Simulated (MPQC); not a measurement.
**HF/TZ (Dunning) run of C4H8O (butyraldehyde)**

Aim: the vertical electron affinity of C4H8O (butyraldehyde) at HF/TZ (Dunning), from 2 runs. 

The calculation is run with MPQC 2.3.1.

1 further run of the same task is left out (set aside as unsound or not needed).

## (1) The system as given

C4H8O has 13 atoms, charge 0, and is taken as a singlet. SMILES: `CCCC=O`. The coordinates come from a PBE0-D4/def2-TZVP relaxation. This is one conformer, not always the lowest.

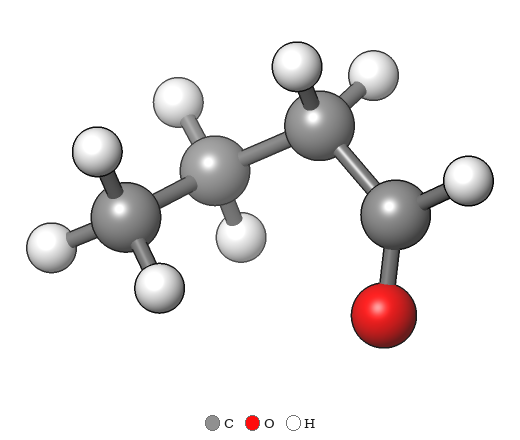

The structure, seen from a chosen angle (carbon grey, oxygen red, hydrogen white).

## (2) Energy and forces at HF/TZ (Dunning)

The input, run.in:

```
% emacs should use -*- KeyVal -*- mode
molecule<Molecule>: (
   symmetry = c1
   unit = angstrom
   { atoms geometry } = {
      C  [ -1.358800 0.247600 0.768800 ]
      C  [ 0.157400 0.343500 0.817500 ]
      C  [ 0.841700 -0.545800 -0.204400 ]
      C  [ 0.730100 -0.083300 -1.626300 ]
      O  [ 0.239700 0.954200 -1.979300 ]
      H  [ -1.817000 0.888100 1.525300 ]
      H  [ -1.694400 -0.776900 0.955600 ]
      H  [ -1.740200 0.557700 -0.205500 ]
      H  [ 0.513100 0.070500 1.815300 ]
      H  [ 0.465500 1.378500 0.645000 ]
      H  [ 0.464500 -1.576800 -0.164500 ]
      H  [ 1.919000 -0.637400 -0.005700 ]
      H  [ 1.164600 -0.781200 -2.376600 ]
   }
)
basis<GaussianBasisSet>: (
   name = "TZ (Dunning)"
   molecule = $:molecule
)
mpqc: (
   checkpoint = no
   savestate = no
   restart = no
   do_energy = yes
   do_gradient = yes
   optimize = no
   mole<CLHF>: (
      molecule = $:molecule
      basis = $:basis
      total_charge = 0
      memory = 1000000000
      print_evals = yes
      print_npa = yes
      maxiter = 100
      guess_wavefunction<CLHF>: (
         molecule = $:molecule
         total_charge = 0
         memory = 1000000000
         value_accuracy = 1e-3
         basis<GaussianBasisSet>: (
            name = "3-21G"
            molecule = $:molecule
         )
      )
   )
)
```

Started as:

```console
$ mpqc -o run.out run.in
```

The program printed (excerpt; [...] marks lines left out):

```text
MPQC: Massively Parallel Quantum Chemistry
[...]
      CLSCF::init: total charge = 0
[...]
      nbasis = 61
[...]
      iter     1 energy = -227.9241421578 delta = 1.23390e-01
[...]
  LUMO is    21   A =   0.132619
  total scf energy = -230.9435294527
[...]
Value of the MolecularEnergy: -230.9435294527
  Gradient of the MolecularEnergy:
      1    0.0134115135
      2    0.0015422126
      3    0.0004965047
      4   -0.0091856619
      5   -0.0101871923
      6   -0.0083820271
      7   -0.0095880743
      8    0.0151904366
      9    0.0026002230
     10   -0.0135411659
     11    0.0261881515
     12    0.0053335213
[...]
      symmetry = c1
[...]
```

It took 85 s on 1 thread of Arm Neoverse V1, shared host; peak memory 0.55 GiB.

## (3) The doublet anion at the same level

The input, mol.in:

```
% emacs should use -*- KeyVal -*- mode
molecule<Molecule>: (
    symmetry = c1
    unit = angstrom
    { atoms geometry } = {
        C  [ -1.358800       0.247600       0.768800 ]
        C  [ 0.157400       0.343500       0.817500 ]
        C  [ 0.841700      -0.545800      -0.204400 ]
        C  [ 0.730100      -0.083300      -1.626300 ]
        O  [ 0.239700       0.954200      -1.979300 ]
        H  [ -1.817000       0.888100       1.525300 ]
        H  [ -1.694400      -0.776900       0.955600 ]
        H  [ -1.740200       0.557700      -0.205500 ]
        H  [ 0.513100       0.070500       1.815300 ]
        H  [ 0.465500       1.378500       0.645000 ]
        H  [ 0.464500      -1.576800      -0.164500 ]
        H  [ 1.919000      -0.637400      -0.005700 ]
        H  [ 1.164600      -0.781200      -2.376600 ]
    }
)
basis<GaussianBasisSet>: (
    name = "TZ (Dunning)"
    molecule = $:molecule
)
mpqc: (
    checkpoint = no
    savestate = no
    restart = no
    do_energy = yes
    do_gradient = yes
    optimize = no
    mole<UHF>: (
        molecule = $:molecule
        basis = $:basis
        total_charge = -1
        multiplicity = 2
        memory = 1000000000
        print_evals = yes
        print_npa = yes
        maxiter = 100
        guess_wavefunction<UHF>: (
            molecule = $:molecule
            total_charge = -1
            multiplicity = 2
            memory = 1000000000
            value_accuracy = 1e-3
            basis<GaussianBasisSet>: (
                name = "3-21G"
                molecule = $:molecule
            )
        )
    )
)
```

Started as:

```console
$ mpqc mol.in > mol.out
```

The program printed (excerpt; [...] marks lines left out):

```text
MPQC: Massively Parallel Quantum Chemistry
[...]
      USCF::init: total charge = -1
[...]
      iter     1 energy = -227.3384568384 delta = 1.25127e-01
[...]
  <S^2>      = 0.767189
  total scf energy = -230.8579078305
[...]
Value of the MolecularEnergy: -230.8579078305
  Gradient of the MolecularEnergy:
      1    0.0137100469
      2   -0.0004131703
      3    0.0010017701
      4   -0.0107104001
      5   -0.0065144101
      6   -0.0055363646
      7   -0.0168135952
      8    0.0207112876
      9    0.0056810685
     10   -0.0661294801
     11    0.1496081466
     12   -0.0173577825
[...]
      symmetry = c1
[...]
      nbasis = 94
[...]
    nalpha = 21
    nbeta = 20
[...]
```

It took 2 min on 1 thread of Arm Neoverse V1, shared host; peak memory 0.56 GiB.

## (4) Summary of results

Level: HF/TZ (Dunning).

| quantity | value |
| --- | --- |
| singlet C4H8O: total energy | -230.94353 Eh |
| singlet C4H8O: HOMO energy | -11.34 eV |
| singlet C4H8O: LUMO energy | 3.61 eV |
| singlet C4H8O: HOMO–LUMO gap | 14.95 eV |
| singlet C4H8O: largest force on an atom | 1.541 eV/Å |
| doublet anion: total energy | -230.85791 Eh |
| doublet anion: ⟨S²⟩ | 0.767 |
| doublet anion: largest force on an atom | 9.536 eV/Å |
| vertical electron affinity (to the doublet anion) | -2.330 eV |

What this shows: The anion lies 2.33 eV (54 kcal/mol) above the neutral: the electron isn't bound at this level, and such a value depends on the basis. Without diffuse functions anions come out too high. Hartree–Fock misses the correlation that binds many anions. The largest force (singlet C4H8O) is 1.54 eV/Å: the shape isn't a stationary point for this species at this level.
